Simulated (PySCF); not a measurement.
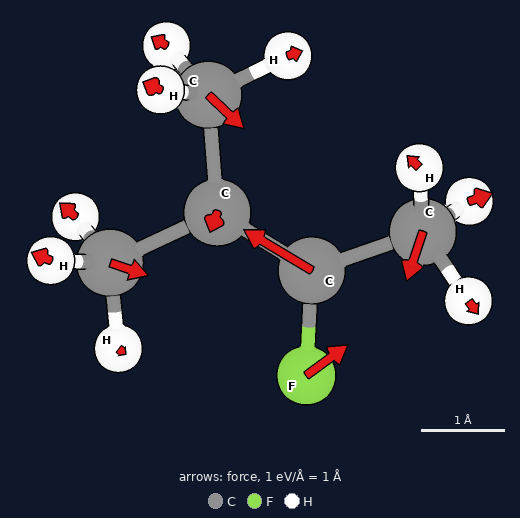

Starting geometry of C5H9F with the computed forces as red arrows. Style: ball-and-stick. Shown at a tilt.

The start comes from MMFF94s.

The calculation used PBE0-D3(BJ)/def2-SVP geometry optimisation, gas phase in PySCF. 

Question: What follows when this structure is relaxed?

Answer: It isn't relaxed: the largest force vector, on a C atom, is 1.03 eV/Å. The final displacements have little in common with the starting forces (cosine between the two patterns 0.06). The largest move after the best rigid fit is that of an H atom, 0.50 Å. By element the largest moves are H 0.50 Å, F 0.10 Å, C 0.09 Å. Among the contacts that change: C–C 1.495 → 1.486 Å, C–H 1.094 → 1.102 Å, C–C 1.347 → 1.340 Å, C–C 1.506 → 1.499 Å. Among the angles between lasting bonds that change: C–C–F 115.8° → 110.7°, C–C–C 126.6° → 130.4°. Among other motions, groups turn about C–C by about 25°. Over 9 geometry steps the energy falls by 0.087 eV.

The PBE0-D3(BJ)/def2-SVP geometry optimisation behind this (15 atoms in its input) took 48 s of wall time on one thread of Arm Neoverse V2, with a peak memory of 0.5 GiB. The host was shared with other jobs.
